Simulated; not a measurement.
# Cl on Ag(111): change of the work function, part 2 of 4

Wanted: Δφ(θ) for Cl/Ag(111), starting from the fcc site.

Plane-wave DFT, PBE, built-in PAW.

So far, work function, upper face (eV): step 2 (the clean slab) 4.47.

## 3. Adsorbate added, k-mesh 4×4×1, coverage 0.111 ML

System of this step: Cl/Ag(111). The cell holds 37 atoms: 36 Ag and 1 Cl. Cell: a = 8.676 Å, b = 8.676 Å, c = 27.081 Å, α = 90.0°, β = 90.0°, γ = 60.0°. Vacuum lies along c.

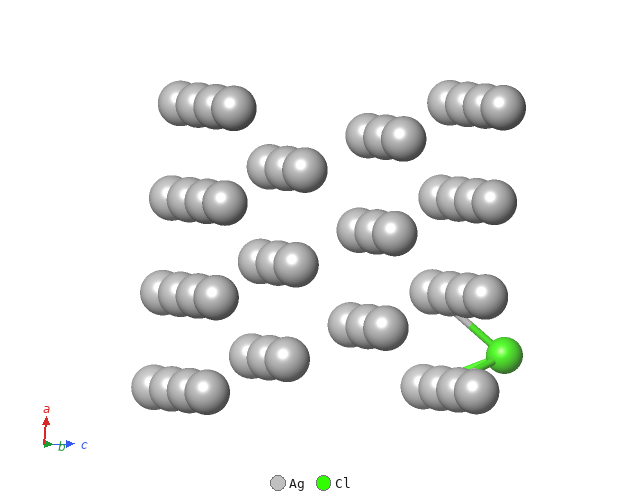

The cell of this step (silver light grey, chlorine green). Bonds to atoms that aren't drawn are left out. Some periodic images of atoms are drawn too.

The clean slab as it ended is repeated in the plane and the adsorbate is set on one face; the cell's size fixes the coverage, and the k-mesh shrinks with it to keep the sampling density about even. Adsorbate and upper layers relax, since the dipole depends on the height.

The input, input.yaml:

```yaml
crystal:
  lattice:
    - [8.6762002052, 1.0e-10, 0.0]
    - [4.3381001025, 7.5138097861, 0.0]
    - [0.0, 0.0, 27.0807276842]
  atoms:
    - { symbol: Ag, position: [0.0, 0.0, 0.3323396662] }
    - { symbol: Ag, position: [0.1111111111, 0.1111111111, 0.4195368283] }
    - { symbol: Ag, position: [0.2222222222, 0.2222222222, 0.5077427456] }
    - { symbol: Ag, position: [0.0, 0.0, 0.5967801695] }
    - { symbol: Ag, position: [0.0, 0.3333333333, 0.3323396662] }
    - { symbol: Ag, position: [0.1111111111, 0.4444444444, 0.4195368283] }
    - { symbol: Ag, position: [0.2222222222, 0.5555555556, 0.5077427456] }
    - { symbol: Ag, position: [0.0, 0.3333333333, 0.5967801695] }
    - { symbol: Ag, position: [0.0, 0.6666666667, 0.3323396662] }
    - { symbol: Ag, position: [0.1111111111, 0.7777777778, 0.4195368283] }
    - { symbol: Ag, position: [0.2222222222, 0.8888888889, 0.5077427456] }
    - { symbol: Ag, position: [0.0, 0.6666666667, 0.5967801695] }
    - { symbol: Ag, position: [0.3333333333, 0.0, 0.3323396662] }
    - { symbol: Ag, position: [0.4444444444, 0.1111111111, 0.4195368283] }
    - { symbol: Ag, position: [0.5555555556, 0.2222222222, 0.5077427456] }
    - { symbol: Ag, position: [0.3333333333, 0.0, 0.5967801695] }
    - { symbol: Ag, position: [0.3333333333, 0.3333333333, 0.3323396662] }
    - { symbol: Ag, position: [0.4444444444, 0.4444444444, 0.4195368283] }
    - { symbol: Ag, position: [0.5555555556, 0.5555555556, 0.5077427456] }
    - { symbol: Ag, position: [0.3333333333, 0.3333333333, 0.5967801695] }
    - { symbol: Ag, position: [0.3333333333, 0.6666666667, 0.3323396662] }
    - { symbol: Ag, position: [0.4444444444, 0.7777777778, 0.4195368283] }
    - { symbol: Ag, position: [0.5555555556, 0.8888888889, 0.5077427456] }
    - { symbol: Ag, position: [0.3333333333, 0.6666666667, 0.5967801695] }
    - { symbol: Ag, position: [0.6666666667, 0.0, 0.3323396662] }
    - { symbol: Ag, position: [0.7777777778, 0.1111111111, 0.4195368283] }
    - { symbol: Ag, position: [0.8888888889, 0.2222222222, 0.5077427456] }
    - { symbol: Ag, position: [0.6666666667, 0.0, 0.5967801695] }
    - { symbol: Ag, position: [0.6666666667, 0.3333333333, 0.3323396662] }
    - { symbol: Ag, position: [0.7777777778, 0.4444444444, 0.4195368283] }
    - { symbol: Ag, position: [0.8888888889, 0.5555555556, 0.5077427456] }
    - { symbol: Ag, position: [0.6666666667, 0.3333333333, 0.5967801695] }
    - { symbol: Ag, position: [0.6666666667, 0.6666666667, 0.3323396662] }
    - { symbol: Ag, position: [0.7777777778, 0.7777777778, 0.4195368283] }
    - { symbol: Ag, position: [0.8888888889, 0.8888888889, 0.5077427456] }
    - { symbol: Ag, position: [0.6666666667, 0.6666666667, 0.5967801695] }
    - { symbol: Cl, position: [0.1111111111, 0.1111111111, 0.6676603338] }
kpoints:
  mp_grid: { grid: [4, 4, 1] }
hamiltonian:
  xc: pbe
scf:
  occupations: { method: fermi_dirac, width: 0.1 }
  convergence: { dr2_threshold: 1.0e-08 }
efield:
  axis: 3
  dipole_correction: true
  ramp_position: 0.97
  ramp_width: 0.06
relax:
  f_tol: 0.02
  max_steps: 60
  constraints:
    - { sites: [0, 1, 4, 5, 8, 9, 12, 13, 16, 17, 20, 21, 24, 25, 28, 29, 32, 33] }
output:
  write_potential: true
  write_density: true
  volumetric_format: npy
```

Launch:

```
dft run input.yaml --threads 4 --pin off --max-ram 16384MiB --backend cpu --events-out ev --progress --plain --runs-dir out
```

Numbers of over 12 decimals in the logs are rounded to 6 here.

Log:

```text
[...]
Crystal: 37 atoms, lattice volume = 1765.428 Å³
Basis set: ecut = 420 eV, 34561 PW (Γ), exchange–correlation on 120×120×384 points (8 copies of the dense FFT grid, shifted against one another)
Bands: 415, of which v1, the nominal top of the filled ones, is band 346 counted from 1 (345 counted from 0)
Symmetry: 6 space group operations
[...]
k-points: 4 of 16 (time reversal used)
[...]
SCF iter   1: F=—  HF=-274334.686910 eV  |F-HF|=—  |Δ(HF+E_count)|=         —  Δρ=1.40e-3  dr2=2.66e-1  ethr=1.77e-3  p=-0.145 e·Å  D=-1.49e-2 V/Å  ΔV_dip=0.40 eV  dr2_dipole=3.87e-2  V_vac-E_F(+/−)=4.80/4.39 eV  ⟨swp⟩=6.2  Hψ=6406  notcnv=0  defer=169
[...]
SCF iter   9: F=-274334.719621 eV  HF=-274334.719621 eV  |F-HF|=1.05e-8  |Δ(HF+E_count)|=   5.59e-8  Δρ=2.91e-7  dr2=2.32e-9  ethr=1.45e-12  p=-0.133 e·Å  D=-1.36e-2 V/Å  ΔV_dip=0.37 eV  dr2_dipole=1.76e-10  V_vac-E_F(+/−)=4.86/4.49 eV  ⟨swp⟩=8.0  Hψ=9545  notcnv=0
SCF 1 converged in 9 iterations: F = -274334.719621 eV  dr2 = 2.32e-9
[...]
relax step   1: F+E_penalty+E_count = -274334.71962118 eV  Δ(F+E_penalty+E_count) = +0.000e0 eV  max|allowed force component| = 9.562e-1 eV/Å  Δτ_max = 0.0000 Å  (9 SCF iters, accepted)
[...]
SCF iter   9: F=-274334.812357 eV  HF=-274334.812357 eV  |F-HF|=8.44e-9  |Δ(HF+E_count)|=   2.44e-8  Δρ=2.68e-7  dr2=1.22e-9  ethr=1.45e-12  p=-0.179 e·Å  D=-1.84e-2 V/Å  ΔV_dip=0.50 eV  dr2_dipole=5.96e-12  V_vac-E_F(+/−)=4.99/4.49 eV  ⟨swp⟩=8.0  Hψ=9607  notcnv=0
SCF 2 converged in 9 iterations: F = -274334.812357 eV  dr2 = 1.22e-9
relax step   2: F+E_penalty+E_count = -274334.81235691 eV  Δ(F+E_penalty+E_count) = -9.274e-2 eV  max|allowed force component| = 1.452e-1 eV/Å  Δτ_max = 0.0994 Å  (9 SCF iters, accepted)
SCF iter   1: F=—  HF=-274334.824606 eV  |F-HF|=—  |Δ(HF+E_count)|=         —  Δρ=3.49e-4  dr2=3.24e-3  ethr=8.09e-6  p=-0.179 e·Å  D=-1.84e-2 V/Å  ΔV_dip=0.50 eV  dr2_dipole=4.19e-4  V_vac-E_F(+/−)=4.99/4.50 eV  ⟨swp⟩=6.0  Hψ=3965  notcnv=0  defer=92
[...]
SCF iter   7: F=-274334.825507 eV  HF=-274334.825507 eV  |F-HF|=2.88e-8  |Δ(HF+E_count)|=   1.32e-7  Δρ=5.83e-7  dr2=8.04e-9  ethr=1.45e-12  p=-0.191 e·Å  D=-1.95e-2 V/Å  ΔV_dip=0.53 eV  dr2_dipole=2.66e-11  V_vac-E_F(+/−)=5.02/4.49 eV  ⟨swp⟩=9.0  Hψ=10240  notcnv=0
SCF 3 converged in 7 iterations: F = -274334.825507 eV  dr2 = 8.04e-9
relax step   3: F+E_penalty+E_count = -274334.82550681 eV  Δ(F+E_penalty+E_count) = -1.315e-2 eV  max|allowed force component| = 6.637e-2 eV/Å  Δτ_max = 0.0258 Å  (7 SCF iters, accepted)
SCF iter   1: F=—  HF=-274334.826594 eV  |F-HF|=—  |Δ(HF+E_count)|=         —  Δρ=1.30e-4  dr2=1.02e-3  ethr=4.79e-7  p=-0.191 e·Å  D=-1.95e-2 V/Å  ΔV_dip=0.53 eV  dr2_dipole=2.36e-4  V_vac-E_F(+/−)=5.02/4.49 eV  ⟨swp⟩=5.0  Hψ=5667  notcnv=0  defer=177
[...]
SCF iter   7: F=-274334.826251 eV  HF=-274334.826251 eV  |F-HF|=7.86e-9  |Δ(HF+E_count)|=   2.65e-8  Δρ=1.93e-7  dr2=1.11e-9  ethr=1.45e-12  p=-0.198 e·Å  D=-2.03e-2 V/Å  ΔV_dip=0.55 eV  dr2_dipole=1.25e-10  V_vac-E_F(+/−)=5.04/4.49 eV  ⟨swp⟩=8.0  Hψ=8966  notcnv=0
SCF 4 converged in 7 iterations: F = -274334.826251 eV  dr2 = 1.11e-9
relax step   4: F+E_penalty+E_count = -274334.82625103 eV  Δ(F+E_penalty+E_count) = -7.442e-4 eV  max|allowed force component| = 1.159e-3 eV/Å  Δτ_max = 0.0158 Å  (7 SCF iters, accepted)
NSCF: frozen V_eff on 4 k-points
[...]
WARN: The output density's exchange-correlation potential varies sharply where the density is thin. Do not read a vacuum level from v_tot or v_xc, or from such a field of the output density. On a cell that repeats whose density bears no net charge and no dipole along the vacuum's axis use v_es (v_loc + v_h of the components); under efield.dipole_correction with no amplitude use v_es + v_field, which holds any externa [...]
SCF converged after 7 iterations
Free energy (F): -274334.826251 eV
[...]
Internal energy: -274334.492959 eV  (E = F + TS)
E sigma→0 (E₀):  -274334.659605 eV
Entropy (-TS):   -0.333292 eV (-9.008 meV/atom)
Fermi energy:    3.069969 eV
Dipole field:    D = -0.020292 V/Å  (p = -0.197972 e·Å, saw-weighted, corrected)
Work function:   Φ+ = 5.0440 eV   Φ− = 4.4945 eV
[...]
--- Forces (eV/Å), atoms counted from 1 ---
  atom   1  Ag    -0.00208522    -0.00120391    -0.16286257
  atom   2  Ag     0.00000000    -0.00000000     0.15688952
  atom   3  Ag    -0.00000044    -0.00000025    -0.00032170
  atom   4  Ag     0.00083773     0.00048367     0.00001953
  atom   5  Ag    -0.00000000     0.00240781    -0.16286257
  atom   6  Ag    -0.00427570    -0.00469056     0.12863631
  atom   7  Ag     0.00037175    -0.00021463     0.00115926
  atom   8  Ag     0.00000000    -0.00096733     0.00001953
  atom   9  Ag     0.00223496    -0.00129036    -0.12880623
  atom  10  Ag     0.00192429     0.00604814     0.12863631
  atom  11  Ag    -0.00000000     0.00000051    -0.00032170
  atom  12  Ag    -0.00011356     0.00006556    -0.00022023
  atom  13  Ag     0.00208522    -0.00120391    -0.16286257
  atom  14  Ag    -0.00619999    -0.00135758     0.12863631
  atom  15  Ag    -0.00000000     0.00042926     0.00115926
  atom  16  Ag    -0.00083773     0.00048367     0.00001953
  atom  17  Ag    -0.00365172    -0.00210832    -0.14212303
  atom  18  Ag     0.00000000    -0.00000000     0.11550006
  atom  19  Ag    -0.00037175    -0.00021463     0.00115926
  atom  20  Ag     0.00063979     0.00036938    -0.00045652
  atom  21  Ag    -0.00000000     0.00421664    -0.14212303
  atom  22  Ag    -0.00192429     0.00604814     0.12863631
  atom  23  Ag     0.00001366    -0.00000789     0.00014750
  atom  24  Ag     0.00000000    -0.00073876    -0.00045652
  atom  25  Ag    -0.00000000     0.00258071    -0.12880623
  atom  26  Ag     0.00619999    -0.00135758     0.12863631
  atom  27  Ag     0.00000044    -0.00000025    -0.00032170
  atom  28  Ag     0.00000000    -0.00013113    -0.00022023
  atom  29  Ag     0.00365172    -0.00210832    -0.14212303
  atom  30  Ag     0.00427570    -0.00469056     0.12863631
  atom  31  Ag    -0.00000000     0.00001578     0.00014750
  atom  32  Ag    -0.00063979     0.00036938    -0.00045652
  atom  33  Ag    -0.00223496    -0.00129036    -0.12880623
  atom  34  Ag     0.00000000    -0.00000000     0.25601280
  atom  35  Ag    -0.00001366    -0.00000789     0.00014750
  atom  36  Ag     0.00011356     0.00006556    -0.00022023
  atom  37  Cl     0.00000000     0.00000000     0.00017474
  max |Σ_I F_I| component: 2.97e-6 eV/Å
--- Band table (eV) ---
  k-point 0: bands = [... 342 lower, 1.4768, 2.2415, 2.6612, 2.6612, 2.6673, 2.8666, 2.8666, 3.0937, ... 65 higher]
  k-point 1: bands = [... 342 lower, 2.0768, 2.3560, 2.4274, 2.5026, 2.8347, 3.5973, 3.6232, 3.8232, ... 65 higher]
  k-point 2: bands = [... 342 lower, 2.8362, 2.8487, 3.0781, 3.1943, 3.2808, 3.5481, 3.5937, 3.6121, ... 65 higher]
  k-point 3: bands = [... 342 lower, 2.9291, 3.0131, 3.0487, 3.4671, 3.4955, 3.5459, 3.6543, 3.6877, ... 65 higher]
--- Relaxed structure (4 steps of the walk, 4 accepted, 0 SCFs on fresh bases) ---
  F+E_penalty+E_count = -274334.82625103 eV   max|allowed force component| = 1.159e-3 eV/Å
  atoms:
    - { symbol: Ag, position: [1.1111113280699718e-11, 1.1111113280699722e-11, 0.332340] }
    - { symbol: Ag, position: [0.111111, 0.111111, 0.419537] }
    - { symbol: Ag, position: [0.221707, 0.221707, 0.508468] }
    - { symbol: Ag, position: [-0.0032473, -0.0032473, 0.597935] }
    - { symbol: Ag, position: [1.1111084274872951e-11, 0.333333, 0.332340] }
    - { symbol: Ag, position: [0.111111, 0.444444, 0.419537] }
    - { symbol: Ag, position: [0.221780, 0.555777, 0.507230] }
    - { symbol: Ag, position: [-0.0032473, 0.339828, 0.597935] }
    - { symbol: Ag, position: [-2.2222224060897133e-11, 0.666667, 0.332340] }
    - { symbol: Ag, position: [0.111111, 0.777778, 0.419537] }
    - { symbol: Ag, position: [0.221707, 0.889920, 0.508468] }
    - { symbol: Ag, position: [0.000103652, 0.666615, 0.596110] }
    - { symbol: Ag, position: [0.333333, 1.1111113280699722e-11, 0.332340] }
    - { symbol: Ag, position: [0.444444, 0.111111, 0.419537] }
    - { symbol: Ag, position: [0.555777, 0.221780, 0.507230] }
    - { symbol: Ag, position: [0.339828, -0.0032473, 0.597935] }
    - { symbol: Ag, position: [0.333333, 0.333333, 0.332340] }
    - { symbol: Ag, position: [0.444444, 0.444444, 0.419537] }
    - { symbol: Ag, position: [0.555777, 0.555777, 0.507230] }
    - { symbol: Ag, position: [0.334666, 0.334666, 0.595782] }
    - { symbol: Ag, position: [0.333333, 0.666667, 0.332340] }
    - { symbol: Ag, position: [0.444444, 0.777778, 0.419537] }
    - { symbol: Ag, position: [0.553511, 0.889911, 0.508101] }
    - { symbol: Ag, position: [0.334666, 0.664002, 0.595782] }
    - { symbol: Ag, position: [0.666667, -2.22222043069289e-11, 0.332340] }
    - { symbol: Ag, position: [0.777778, 0.111111, 0.419537] }
    - { symbol: Ag, position: [0.889920, 0.221707, 0.508468] }
    - { symbol: Ag, position: [0.666615, 0.000103652, 0.596110] }
    - { symbol: Ag, position: [0.666667, 0.333333, 0.332340] }
    - { symbol: Ag, position: [0.777778, 0.444444, 0.419537] }
    - { symbol: Ag, position: [0.889911, 0.553511, 0.508101] }
    - { symbol: Ag, position: [0.664002, 0.334666, 0.595782] }
    - { symbol: Ag, position: [0.666667, 0.666667, 0.332340] }
    - { symbol: Ag, position: [0.777778, 0.777778, 0.419537] }
    - { symbol: Ag, position: [0.889911, 0.889911, 0.508101] }
    - { symbol: Ag, position: [0.666615, 0.666615, 0.596110] }
    - { symbol: Cl, position: [0.111111, 0.111111, 0.672870] }
```

Elapsed: 13 min, on 4 threads of Arm Neoverse V1, shared host; peak memory 12 GiB.

This run has no spin polarisation although its electron count is odd.

The steps of the relaxation:

| step | energy less that of the first step (eV) | largest force component (eV/Å) |
| --- | --- | --- |
| 1 | 0.0000 | 0.9562 |
| 2 | -0.0927 | 0.1452 |
| 3 | -0.1059 | 0.0664 |
| 4 | -0.1066 | 0.0012 |

Forces are held to the 6 operations that the run works with; a distortion that breaks them can't arise in this run.

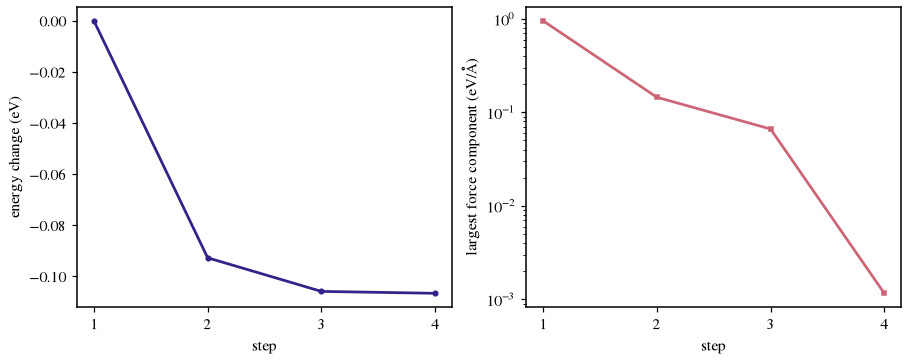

Energy and largest force along the relaxation.

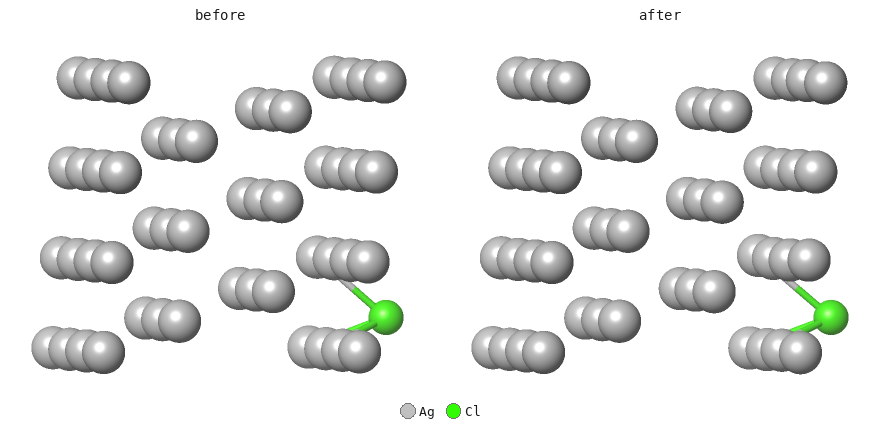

Before and after, at one scale. Bonds to atoms that aren't drawn are left out.

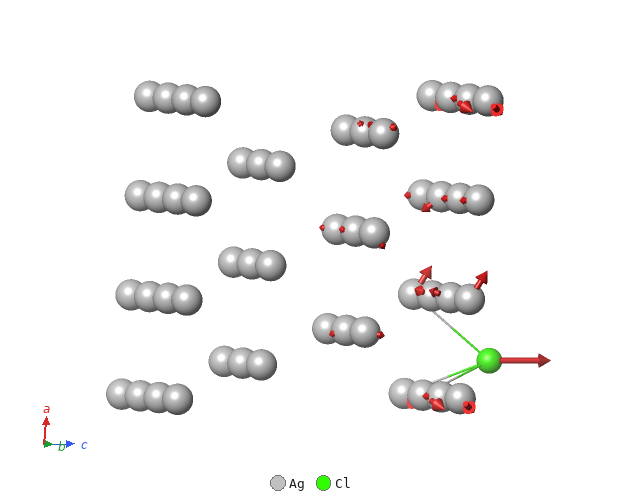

Displacements in the relaxation, exaggerated; the longest in the cell stands for 0.14 Å. Bonds to atoms that aren't drawn are left out. Some periodic images of atoms are drawn too.

The atoms that moved most (Å):

| atom | dx | dy | dz | length |
| --- | --- | --- | --- | --- |
| Cl37 | 0.000 | 0.000 | 0.141 | 0.141 |
| Ag4 | -0.042 | -0.024 | 0.031 | 0.058 |
| Ag8 | 0.000 | 0.049 | 0.031 | 0.058 |
| Ag16 | 0.042 | -0.024 | 0.031 | 0.058 |
| Ag32 | -0.017 | 0.010 | -0.027 | 0.034 |
| Ag24 | 0.000 | -0.020 | -0.027 | 0.034 |
| Ag20 | 0.017 | 0.010 | -0.027 | 0.034 |
| Ag3 | -0.007 | -0.004 | 0.020 | 0.021 |

Final coordinates:

```xyz
37
Lattice="8.6762 0.0000 0.0000 4.3381 7.5138 0.0000 0.0000 0.0000 27.0807" Properties=species:S:1:pos:R:3
Ag    0.0000    0.0000    9.0000
Ag    1.4460    0.8349   11.3614
Ag    2.8854    1.6659   13.7697
Ag   -0.0423   -0.0244   16.1925
Ag    1.4460    2.5046    9.0000
Ag    2.8921    3.3395   11.3614
Ag    4.3352    4.1760   13.7362
Ag    1.4460    2.5534   16.1925
Ag    2.8921    5.0092    9.0000
Ag    4.3381    5.8441   11.3614
Ag    5.7841    6.6867   13.7697
Ag    2.8927    5.0088   16.1431
Ag    2.8921    0.0000    9.0000
Ag    4.3381    0.8349   11.3614
Ag    5.7841    1.6664   13.7362
Ag    2.9343   -0.0244   16.1925
Ag    4.3381    2.5046    9.0000
Ag    5.7841    3.3395   11.3614
Ag    7.2330    4.1760   13.7362
Ag    4.3554    2.5146   16.1342
Ag    5.7841    5.0092    9.0000
Ag    7.2302    5.8441   11.3614
Ag    8.6629    6.6866   13.7597
Ag    5.7841    4.9892   16.1342
Ag    5.7841    0.0000    9.0000
Ag    7.2302    0.8349   11.3614
Ag    8.6829    1.6659   13.7697
Ag    5.7841    0.0008   16.1431
Ag    7.2302    2.5046    9.0000
Ag    8.6762    3.3395   11.3614
Ag   10.1222    4.1590   13.7597
Ag    7.2128    2.5146   16.1342
Ag    8.6762    5.0092    9.0000
Ag   10.1222    5.8441   11.3614
Ag   11.5816    6.6866   13.7597
Ag    8.6755    5.0088   16.1431
Cl    1.4460    0.8349   18.2218
```

Numbers from this step:

- energy at zero smearing: -274334.6596 eV
- work function, upper face: 5.044 eV
- work function, lower face: 4.495 eV
- dipole along the normal: -0.1980 e·Å
- step between the vacuum levels: 0.5495 eV

Running mean over 2.361 Å of the planar mean; the ramp of the sawtooth is left out. Table of electron's electrostatic potential energy less the Fermi level by z:

| z (Å) | electron's electrostatic potential energy less the Fermi level (eV) |
| --- | --- |
| 4 | 4.49 |
| 6 | 4.42 |
| 8 | -2.21 |
| 10 | -5.99 |
| 12 | -5.87 |
| 14 | -5.95 |
| 16 | -5.87 |
| 18 | 2.35 |
| 20 | 4.91 |
| 22 | 5.04 |

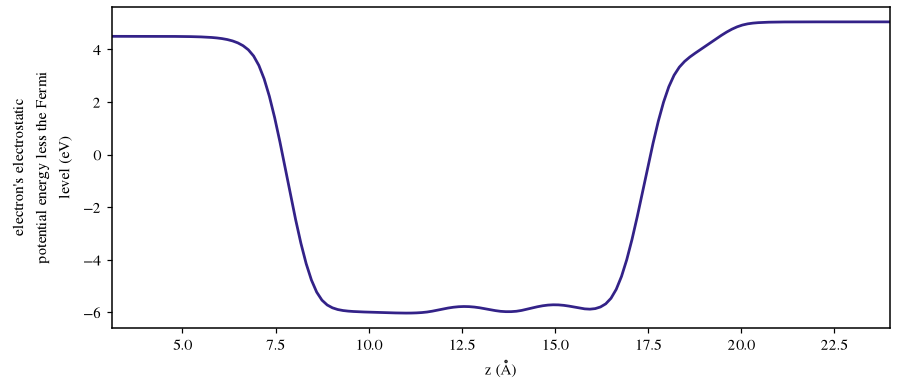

Electron's electrostatic potential energy less the Fermi level against z.

The relaxation took 4 steps and lowered the energy by 0.11 eV; the largest force on the free atoms ends at 0.0012 eV/Å.

The covered face has 5.04 eV, +0.57 eV against the clean one; the bare back face has moved by +0.05 eV, a measure of how thin the slab is.

(Part 2 of 4 ends here.)

[Logs are printed without paths, hosts, clocks, repeated set-up lines and the standing remarks that a program may print on its own settings, such as how far it seeks lower states.]

[Hosts, paths, dates, database ids (printed as entryN), source tags and the programs' standing remarks are cut or masked in the printed files.]

[Maps of the electrostatic potential energy from the program leave out the sawtooth potential of an applied field or a dipole correction, so their vacuum need not be flat; planar profiles and work functions include it.]
